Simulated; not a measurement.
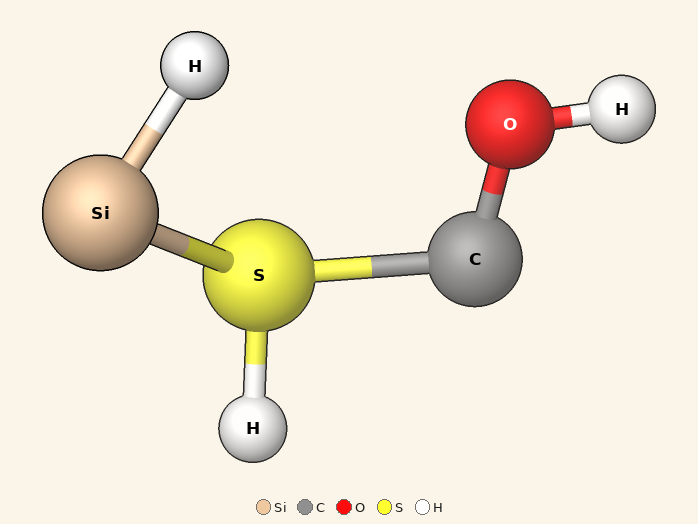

The species has charge +1 and is a spin singlet. The geometry was computed by an optimisation with PBE0-D4/def2-TZVP. No frequency run is at hand to confirm it as a minimum. Level of theory: RKS B3LYP-D4/def2-TZVPP.

What does the calculation give?

The species is CH₃OSSi⁺.
- dispersion correction: −23.0 kJ/mol

Timing: the B3LYP-D4/def2-TZVPP run behind this (7 atoms in its input) took 2.3 s of wall time on 2 threads of AMD EPYC 7R13. The host was shared with other jobs. The program was a development build.
